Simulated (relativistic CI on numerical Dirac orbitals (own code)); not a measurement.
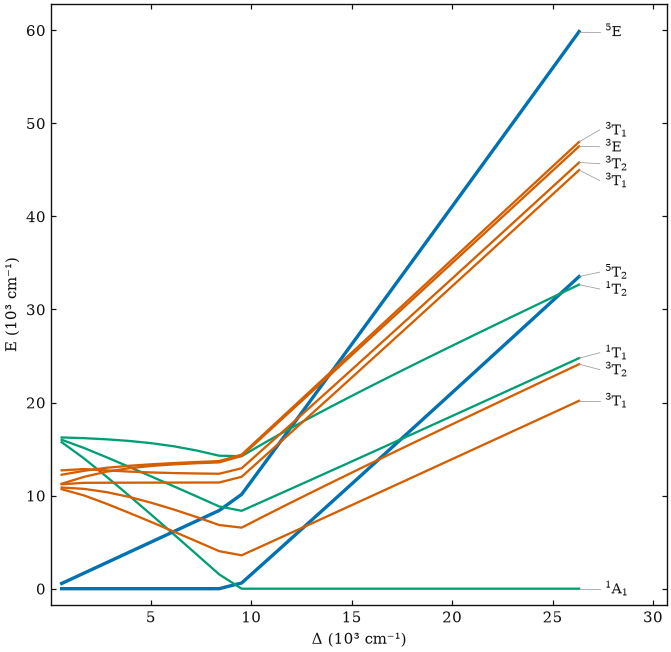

Energies of the terms of d⁶ in an octahedral field as Δ is swept, with B = 560 cm⁻¹, C = 2,150 cm⁻¹. Parametric ligand-field model of a d shell (Racah B and C, crystal field, no spin-orbit coupling), computed by exact diagonalisation. Parity subscripts are left off.

Q: Describe the ground state along the sweep.

A: The ground state changes: ⁵T₂ from Δ = 560 cm⁻¹, then ¹A₁ from Δ = 9,520 cm⁻¹. This is a change of spin, from S = 2.0 to S = 0.0, between Δ = 8,400 cm⁻¹ and Δ = 9,520 cm⁻¹. At Δ = 26,320 cm⁻¹ the lowest spin-allowed transitions from ¹A₁ go to ¹T₁ at 24,800 cm⁻¹ (404 nm), ¹T₂ at 32,700 cm⁻¹ (306 nm) and ¹T₂ at 50,500 cm⁻¹ (198 nm).
